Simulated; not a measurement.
# SnO2 (1T monolayer): converging the G0W0 gap

How do accuracy and time trade against each other in G0W0 on SnO2 (1T monolayer)?

Program: an electronic-structure code. Level of theory: G0W0 on PBEsol, plane waves, PAW; PAW set soft_1. Results are calculated unless marked as measured.

**1. The starting structure**

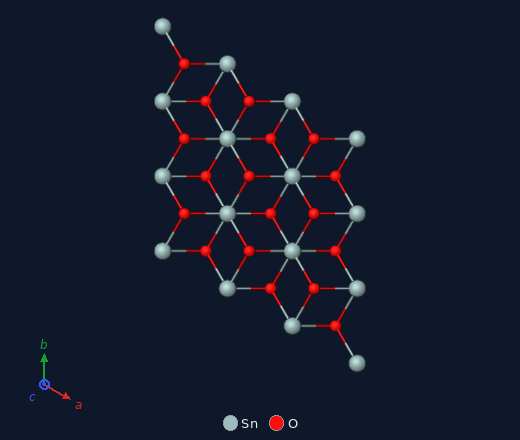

Start, viewed from above; tin teal, oxygen red. 3×3×1 cells are drawn. Some periodic images of atoms are drawn too.

The cell holds 3 atoms: 1 Sn and 2 O. Its edges and angles: a = 3.191 Å, b = 3.191 Å, c = 27.200 Å, α = 90.0°, β = 90.0°, γ = 120.0°. Vacuum lies along c.

The structure was relaxed with PBEsol. The runs that relaxed it are not among those shown. The Coulomb interaction is cut off across the vacuum.

**2. 76 empty bands, screening to 27 eV**

G0W0 replaces the xc potential by the self-energy, built once from these orbitals. Only a window of levels is corrected, while the sums run over the empty bands that the input names. This step takes PAW set soft_1 files.

input.yaml reads:

```yaml
crystal:
  lattice:
    - [3.1913106965, 0.0, 0.0]
    - [-1.5956553482, 2.7637561345, 0.0]
    - [0.0, 0.0, 27.2]
  atoms:
    - { symbol: Sn, position: [0.0, 0.0, 0.5] }
    - { symbol: O, position: [0.3333333333, 0.6666666667, 0.5369635201] }
    - { symbol: O, position: [0.6666666667, 0.3333333333, 0.4630364799] }
  periodic: [true, true, false]
kpoints:
  mp_grid: { grid: [6, 6, 1] }
hamiltonian:
  xc: pbesol
  pseudopotentials: { kind: paw, paw: { folder: soft_1 }, xc_functional: pbe }
scf:
  occupations: { method: fixed }
gw:
  n_empty_bands: 76
  ecut_chi: 27.0
  qp_bands: [v2, c2]
  qp_kpoints: band_edges
  screening: { model: contour_deformation }
```

Run with:

```console
$ dft run input.yaml --threads 4 --pin off --max-ram 17510MiB --backend cpu --events-out ev --progress --plain --runs-dir out
```

Numbers of over 12 decimals in the logs are rounded to 6 here.

What it wrote:

```text
Engine: dft, aarch64-unknown-linux-gnu
Pseudopotentials: kind: paw
Pseudopotential: Sn, paw, valence charge 14, recommended cutoff 420 eV (normal), soft_1/Sn.paw
Pseudopotential: O, paw, valence charge 6, recommended cutoff 420 eV (normal), soft_1/O.paw
Functional definition: PBEsol
  exchange = pbesol_x
  correlation = pbesol_c
Crystal: 3 atoms, lattice volume = 239.904 Å³
Basis set: ecut = 420 eV, 4759 PW (Γ)
Bands: 17, of which v1, the nominal top of the filled ones, is band 13 counted from 1 (12 counted from 0)
Symmetry: 12 space group operations
Space group: P-3m1 (ITA 164), of the structure as read, at distance tolerance 6.2e-5 Å
k-points: 7 of 36
Non-local potential: Sn, projectors of the file, l = 0: 2, l = 1: 2, l = 2: 2, l = 3: 1
Non-local potential: O, projectors of the file, l = 0: 2, l = 1: 2, l = 2: 1
PAW form: soft (Blöchl's): semilocal exchange-correlation on the pseudo side does not see the compensation charge
PAW frozen core: Sn, regenerated for the run's functional, and the local potential with it (the file was generated under x = pbe(κ = 0.804, μ = 0.219515), c = pbe(β = 0.066725))
PAW frozen core: O, regenerated for the run's functional, and the local potential with it (the file was generated under x = pbe(κ = 0.804, μ = 0.219515), c = pbe(β = 0.066725))
PAW one-centre angular grid: Sn, 590 points (default); XC on 64 Gauss nodes
PAW one-centre angular grid: O, 110 points (default); XC on 64 Gauss nodes
Initial density: superposition of atomic densities (neutral atoms: chi_scale 0, normalization atom)
Initial wavefunctions: pseudopotential atomic-orbital guess
Functional: x = pbesol(κ = 0.804, μ = 0.123457), c = pbesol(β = 0.046)
SCF iter   1: F=—  HF=-7073.686852 eV  |F-HF|=—  |Δ(HF+E_count)|=         —  Δρ=6.00e-2  dr2=9.20e0  ethr=3.10e-3  ⟨swp⟩=6.9  Hψ=730  notcnv=0  defer=11
preconditioner: auto → none  [insulator: Δε(μ)=4.442 eV  Ē_g=19.380 eV  n_scr=16 (ndim 8)  ℏωp=12.2 eV  f_vac=0.798  ε∞_Penn≈1.4]
SCF iter   2: F=—  HF=-7071.838160 eV  |F-HF|=—  |Δ(HF+E_count)|=    1.85e0  Δρ=4.29e-2  dr2=2.67e0  ethr=3.10e-3  ⟨swp⟩=5.3  Hψ=440  notcnv=0  defer=13
SCF iter   3: F=—  HF=-7071.088195 eV  |F-HF|=—  |Δ(HF+E_count)|=   7.50e-1  Δρ=9.94e-3  dr2=1.07e-1  ethr=3.10e-3  ⟨swp⟩=4.4  Hψ=362  notcnv=0  defer=12
SCF iter   4: F=—  HF=-7071.078299 eV  |F-HF|=—  |Δ(HF+E_count)|=   9.90e-3  Δρ=1.51e-3  dr2=3.05e-3  ethr=4.12e-4  ⟨swp⟩=3.3  Hψ=255  notcnv=0  defer=14
SCF iter   5: F=—  HF=-7071.076411 eV  |F-HF|=—  |Δ(HF+E_count)|=   1.89e-3  Δρ=4.31e-4  dr2=1.86e-4  ethr=1.17e-5  ⟨swp⟩=4.7  Hψ=364  notcnv=0  defer=14
SCF iter   6: F=—  HF=-7071.076365 eV  |F-HF|=—  |Δ(HF+E_count)|=   4.64e-5  Δρ=2.24e-4  dr2=7.01e-5  ethr=7.15e-7  ⟨swp⟩=3.1  Hψ=253  notcnv=0  defer=14
SCF iter   7: F=—  HF=-7071.076332 eV  |F-HF|=—  |Δ(HF+E_count)|=   3.27e-5  Δρ=5.51e-5  dr2=3.93e-6  ethr=2.70e-7  ⟨swp⟩=3.3  Hψ=263  notcnv=0  defer=14
SCF iter   8: F=—  HF=-7071.076332 eV  |F-HF|=—  |Δ(HF+E_count)|=   6.25e-7  Δρ=9.70e-6  dr2=1.31e-7  ethr=1.51e-8  ⟨swp⟩=2.9  Hψ=263  notcnv=0  defer=14
SCF iter   9: F=-7071.076332 eV  HF=-7071.076332 eV  |F-HF|=1.08e-10  |Δ(HF+E_count)|=   2.95e-8  Δρ=6.26e-7  dr2=5.93e-10  ethr=3.85e-10  ⟨swp⟩=17.1  Hψ=836  notcnv=0
SCF 1 converged in 9 iterations: F = -7071.076332 eV  dr2 = 5.93e-10
  greatest PAW one-centre occupation: 0.996 electrons in one spin orbital (limit 2), on the Sn atom at site 0 (counted from 0), in its partial waves of l = 2
NSCF: frozen V_eff on 7 k-points
G₀W₀ screening: q 1/7
[... further progress lines ...]
SCF converged after 9 iterations
Free energy (F): -7071.076332 eV
Harris-Foulkes:  -7071.076332 eV  (|F-HF|=1.08e-10)
Internal energy: -7071.076332 eV  (E = F + TS)
E sigma→0 (E₀):  -7071.076332 eV
Fermi energy:    -8.422941 eV
--- Per-component energies (eV) ---
  E_band       = -505.202985
  E_kinetic    = 506.378089
  E_local      = -42023.302238  (includes V_loc(G=0)·N_el)
  E_nonlocal   = 252.490716
  E_hartree    = 20717.492333
  E_xc         = -265.193153
  E_vxc        = -260.955828  (∫ρ·V_xc dr)
  E_paw        = -4613.334858  (= ΣΔE_a)
  E_vpaw       = -414.798314  (= ΣTr[D̂ρ^β])
  E_aug_tail   = 0.001861  (compensation charges beyond the density's cutoff)
  E_ewald      = 18354.035504
  E_core_change = 0.355415  (= ΣΔE_core)
  E_smearing   = -0.000000  (= −TS)
  E_closure    = -0.000000  (closes the sum)
  Σ components = -7071.076332   (vs F -7071.076332, Δ=0.00e0)
--- Band table (eV; the first three rows and the last of 7) ---
  k-point 0: bands = [... 9 lower, -9.5907, -9.0944, -9.0944, -9.0135, -5.6032, -2.5691, -0.1655, -0.1550]
  k-point 1: bands = [... 9 lower, -10.1737, -9.5853, -8.8953, -8.6514, -4.4384, -1.7047, 0.2463, 0.3978]
  k-point 2: bands = [... 9 lower, -10.9975, -9.6897, -8.7805, -8.5328, -3.0082, -1.0296, 1.1851, 1.9841]
  k-point 6: bands = [... 9 lower, -12.0156, -11.0418, -8.5476, -8.5476, -1.8720, 1.5987, 2.0413, 2.0413]
--- G₀W₀: contour deformation, 5 samples at zero and on the imaginary axis and 3 off it, 36 q-points, 76 empty bands' worth ---
  eigenvalues of the whole cell's RPA ε∞ on this k-mesh (on a slab, of 1 + 4πα/V) = 1.1043, 1.5839, 1.5839; static W/v taken at q = 0 is 0.752950
  gw.qp_kpoints: band_edges: 7 of 7 stored k-points solved, in 1 pass; an edge of the gap read off the rows below is read off those points alone
  `?` marks the rows in doubt; gw_qp.tsv's column doubts and the gw_qp event give each row's grounds
    ik  band        ε_KS         Σx   Σc(E_QP)       V_xc       Z   E_QP_lin       E_QP  E_QP is
     0    12     -9.0944   -26.5356     3.9595   -21.5327  0.7781   -10.1587   -10.1377  root
     0    13     -9.0135   -24.1482     4.3337   -18.4845  0.7615   -10.3885   -10.3435  root
     0    14     -5.6032   -13.3755    -2.0773   -17.0463  0.8335    -3.9834    -4.0098  root
     0    15     -2.5691    -9.5713    -2.9004   -14.1450  0.8369    -0.8606    -0.8957  root
     1    12     -8.8953   -26.2851     3.9121   -21.3580  0.7796    -9.9294    -9.9103  root
     1    13     -8.6514   -25.5274     4.4193   -19.8267  0.7655    -9.9706    -9.9328  root
     1    14     -4.4384   -14.3561    -2.3297   -18.5571  0.8238    -2.5199    -2.5671  root
     1    15     -1.7047    -9.1918    -3.0663   -13.9794  0.8310     0.0585     0.0167  root
     2    12     -8.7805   -26.2962     3.9019   -21.3677  0.7805    -9.8263    -9.8070  root
     2    13     -8.5328   -25.9961     4.5085   -20.1874  0.7652    -9.8721    -9.8329  root
     2    14     -3.0082   -14.6361    -2.9263   -19.8408  0.8135    -0.6302    -0.7298  root
     2    15     -1.0296    -7.5969    -3.2992   -12.6802  0.8357     0.8063     0.7545  root
     3    12     -8.7540   -26.3355     3.9052   -21.3946  0.7807    -9.8093    -9.7896  root
     3    13     -8.5218   -26.2005     4.5003   -20.3971  0.7659    -9.8644    -9.8248  root
     3    14     -2.7773   -13.6862    -3.0536   -19.0942  0.8189    -0.3220    -0.4228  root ?
     3    15     -0.8817    -8.4360    -3.4036   -13.7412  0.8301     1.0775     1.0200  root
     4    12     -9.0721   -25.6786     4.1435   -20.3663  0.7714   -10.2706   -10.2409  root
     4    13     -8.4997   -25.9375     4.4745   -20.1770  0.7662    -9.8232    -9.7857  root
     4    14     -3.1658   -14.9479    -2.8266   -19.9875  0.8118    -0.8626    -0.9529  root
     4    15     -0.5331    -8.2396    -3.2764   -13.2564  0.8228     1.2506     1.2073  root
     5    12     -8.8386   -25.8984     4.2506   -20.4482  0.7702   -10.0698   -10.0382  root
     5    13     -8.4229   -26.3119     4.4434   -20.6006  0.7683    -9.7263    -9.6909  root
     5    14     -2.3619   -14.6348    -3.1831   -20.2653  0.8090     0.2110     0.0855  root ?
     5    15      0.0316    -8.7305    -3.5431   -14.2258  0.8179     2.0447     1.9838  root
     6    12     -8.5476   -26.1851     4.3968   -20.5370  0.7686    -9.8336    -9.7990  root
     6    13     -8.5476   -26.1851     4.3968   -20.5370  0.7686    -9.8336    -9.7990  root
     6    14     -1.8720   -15.1059    -3.3800   -21.0335  0.7993     0.8277     0.6756  root ?
     6    15      1.5987    -8.5745    -4.0025   -14.6396  0.7881     3.6806     3.6613  root
```

The job ended after 9.2 s (4 threads of Arm Neoverse V1, shared host; peak memory 0.57 GiB).

In the SCF lines HF is the Harris–Foulkes energy and dr2 the Hartree energy of the density residual, in eV; the loop may stop once dr2 is under the threshold and the program's other checks hold. Hψ counts applications of the Hamiltonian.

This step gave:

```yaml
bands_summed: 89
plane_waves_in_the_screening_matrix: 89
q_points_in_the_mesh: 36
g0w0_gap_on_the_mesh: 5.681 eV
k_of_the_valence_top: 0.1667, 0.3333, 0
k_of_the_conduction_bottom: 0, 0, 0
starting_gap_on_the_mesh: 2.820 eV
z_at_the_valence_top: 0.7683
z_at_the_conduction_bottom: 0.8335
least_direct_g0w0_gap_on_the_computed_points: 6.128 eV
```

The gap on the mesh goes from 2.82 eV to 5.68 eV, a correction of +2.86 eV. Between the two edge states, bare exchange in place of the xc potential would open the gap by 9.38 eV, and correlation takes back 6.52 eV.

**3. 216 empty bands, screening to 54 eV**

Another rung: the empty bands reach about as high as the screening cutoff, so the two stay in balance.

input.yaml: that of step 2 with these lines changed.

```diff
@@ -18,4 +18,4 @@
 gw:
-  n_empty_bands: 76
-  ecut_chi: 27.0
+  n_empty_bands: 216
+  ecut_chi: 54.0
   qp_bands: [v2, c2]
```

What it wrote:

```text
[...]
Crystal: 3 atoms, lattice volume = 239.904 Å³
Basis set: ecut = 420 eV, 4759 PW (Γ)
Bands: 17, of which v1, the nominal top of the filled ones, is band 13 counted from 1 (12 counted from 0)
Symmetry: 12 space group operations
[...]
k-points: 7 of 36
[...]
SCF iter   1: F=—  HF=-7073.686852 eV  |F-HF|=—  |Δ(HF+E_count)|=         —  Δρ=6.00e-2  dr2=9.20e0  ethr=3.10e-3  ⟨swp⟩=6.9  Hψ=730  notcnv=0  defer=11
[...]
SCF iter   9: F=-7071.076332 eV  HF=-7071.076332 eV  |F-HF|=1.08e-10  |Δ(HF+E_count)|=   2.95e-8  Δρ=6.26e-7  dr2=5.93e-10  ethr=3.85e-10  ⟨swp⟩=17.1  Hψ=836  notcnv=0
SCF 1 converged in 9 iterations: F = -7071.076332 eV  dr2 = 5.93e-10
[...]
NSCF: frozen V_eff on 7 k-points
G₀W₀ screening: q 1/7
[... further progress lines ...]
SCF converged after 9 iterations
Free energy (F): -7071.076332 eV
[...]
Internal energy: -7071.076332 eV  (E = F + TS)
E sigma→0 (E₀):  -7071.076332 eV
Fermi energy:    -8.422941 eV
[...]
--- Band table (eV; the first three rows and the last of 7) ---
  k-point 0: bands = [... 9 lower, -9.5907, -9.0944, -9.0944, -9.0135, -5.6032, -2.5691, -0.1655, -0.1550]
  k-point 1: bands = [... 9 lower, -10.1737, -9.5853, -8.8953, -8.6514, -4.4384, -1.7047, 0.2463, 0.3978]
  k-point 2: bands = [... 9 lower, -10.9975, -9.6897, -8.7805, -8.5328, -3.0082, -1.0296, 1.1851, 1.9841]
  k-point 6: bands = [... 9 lower, -12.0156, -11.0418, -8.5476, -8.5476, -1.8720, 1.5987, 2.0413, 2.0413]
[...]
0    12     -9.0944   -26.5356     4.1544   -21.5327  0.7618    -9.9561    -9.9429  root
     0    13     -9.0135   -24.1482     4.5831   -18.4845  0.7479   -10.1217   -10.0941  root
     0    14     -5.6032   -13.3755    -2.2522   -17.0463  0.8250    -4.1656    -4.1847  root
     0    15     -2.5691    -9.5713    -3.0864   -14.1450  0.8318    -1.0555    -1.0818  root
     1    12     -8.8953   -26.2851     4.1078   -21.3580  0.7631    -9.7263    -9.7146  root
     1    13     -8.6514   -25.5274     4.7017   -19.8267  0.7499    -9.6716    -9.6504  root
     1    14     -4.4384   -14.3561    -2.5026   -18.5571  0.8132    -2.7039    -2.7400  root
     1    15     -1.7047    -9.1918    -3.2566   -13.9794  0.8254    -0.1431    -0.1736  root
[...]
5    15      0.0316    -8.7305    -3.8034   -14.2258  0.8155     1.7681     1.7235  root
     6    12     -8.5476   -26.1851     4.6525   -20.5370  0.7527    -9.5636    -9.5433  root
     6    13     -8.5476   -26.1851     4.6525   -20.5370  0.7527    -9.5636    -9.5433  root
     6    14     -1.8720   -15.1059    -3.6291   -21.0335  0.7866     0.5371     0.4264  root ?
     6    15      1.5987    -8.5745    -4.2723   -14.6396  0.7793     3.4127     3.3915  root
```

Run time: 30 s. Hardware: 4 threads; peak memory 1.1 GiB.

This step gave:

* bands summed: 229
* plane waves in the screening matrix: 183
* q-points in the mesh: 36
* G0W0 gap on the mesh: 5.232 eV
* k of the valence top: 0.1667, 0.3333, 0
* k of the conduction bottom: 0, 0, 0
* starting gap on the mesh: 2.820 eV
* Z at the valence top: 0.7521
* Z at the conduction bottom: 0.8250
* least direct G0W0 gap on the computed points: 5.758 eV

Against the run with 6×6×1 mesh, 76 empty bands, screening to 27 eV, PAW set soft_1 files, the gap moves by −0.45 eV.

**4. 465 empty bands, screening to 90 eV**

input.yaml: that of step 3 with these lines changed.

```diff
@@ -17,5 +17,6 @@
   occupations: { method: fixed }
+  convergence: { dr2_threshold: 1.0e-10 }
 gw:
-  n_empty_bands: 216
-  ecut_chi: 54.0
+  n_empty_bands: 465
+  ecut_chi: 90.0
   qp_bands: [v2, c2]
```

What it wrote:

```text
[...]
Crystal: 3 atoms, lattice volume = 239.904 Å³
Basis set: ecut = 420 eV, 4759 PW (Γ)
Bands: 17, of which v1, the nominal top of the filled ones, is band 13 counted from 1 (12 counted from 0)
Symmetry: 12 space group operations
[...]
k-points: 7 of 36
[...]
1    15     -1.7047    -9.1917    -3.4006   -13.9794  0.8226    -0.2935    -0.3177  root
[...]
6    12     -8.5476   -26.1851     4.5255   -20.5370  0.7477    -9.6963    -9.6702  root
     6    13     -8.5476   -26.1851     4.5255   -20.5370  0.7477    -9.6963    -9.6702  root
     6    14     -1.8720   -15.1059    -3.9145   -21.0335  0.7808     0.2163     0.1412  root
     6    15      1.5988    -8.5745    -4.4944   -14.6396  0.7760     3.1809     3.1695  root
[key lines of the parts left out:]
SCF converged after 10 iterations
Free energy (F): -7071.076332 eV
Fermi energy:    -8.422911 eV
```

Elapsed: 2.3 min, on 4 threads; peak memory 2.3 GiB; 9 min of CPU time.

Numbers from this step:

* bands summed: 478
* plane waves in the screening matrix: 505
* G0W0 gap on the mesh: 5.229 eV
* k of the valence top: 0.1667, 0.3333, 0
* k of the conduction bottom: 0, 0, 0
* starting gap on the mesh: 2.820 eV
* least direct G0W0 gap on the computed points: 5.810 eV

Against the run with 6×6×1 mesh, 216 empty bands, screening to 54 eV, PAW set soft_1 files, the gap moves by −0.003 eV.

**5. 854 empty bands, screening to 135 eV**

input.yaml: that of step 4 with these lines changed.

```diff
@@ -17,6 +17,5 @@
   occupations: { method: fixed }
-  convergence: { dr2_threshold: 1.0e-10 }
 gw:
-  n_empty_bands: 465
-  ecut_chi: 90.0
+  n_empty_bands: 854
+  ecut_chi: 135.0
   qp_bands: [v2, c2]
```

What it wrote:

```text
[...]
Crystal: 3 atoms, lattice volume = 239.904 Å³
Basis set: ecut = 420 eV, 4759 PW (Γ)
Bands: 17, of which v1, the nominal top of the filled ones, is band 13 counted from 1 (12 counted from 0)
Symmetry: 12 space group operations
[...]
k-points: 7 of 36
[...]
1    15     -1.7047    -9.1918    -3.4998   -13.9794  0.8220    -0.3965    -0.4169  root
[...]
6    12     -8.5476   -26.1851     4.3580   -20.5370  0.7450    -9.8732    -9.8377  root
     6    13     -8.5476   -26.1851     4.3580   -20.5370  0.7450    -9.8732    -9.8377  root
     6    14     -1.8720   -15.1059    -4.1266   -21.0335  0.7787    -0.0149    -0.0710  root
     6    15      1.5987    -8.5745    -4.6362   -14.6396  0.7757     3.0360     3.0277  root
[key lines of the parts left out:]
SCF converged after 9 iterations
Free energy (F): -7071.076332 eV
Fermi energy:    -8.422941 eV
```

The job ended after 9.9 min (4 threads; peak memory 5.2 GiB; 39 min of CPU time).

Numbers from this step:

* bands summed: 867
* plane waves in the screening matrix: 765
* G0W0 gap on the mesh: 5.290 eV
* k of the valence top: 0.1667, 0.3333, 0
* k of the conduction bottom: 0, 0, 0
* starting gap on the mesh: 2.820 eV
* least direct G0W0 gap on the computed points: 5.857 eV

Against the run with 6×6×1 mesh, 465 empty bands, screening to 90 eV, PAW set soft_1 files, the gap moves by +0.06 eV.

[end of part 1 of 2]

[Paths, hosts, dates, memory and timing lines, banners, echoed tables and standing remarks are left out of the program output.]

[Logs are printed without paths, hosts, clocks, repeated set-up lines and the standing remarks that a program may print on its own settings, such as how far it seeks lower states.]

[Runs of the session that timed out or met a known fault of the program may be left out.]

[Cells called generated may have been cut or substituted from an entry of the Crystallography Open Database or the Materials Project.]

[Hosts, paths, dates, database ids (printed as entryN), source tags and the programs' standing remarks are cut or masked in the printed files.]
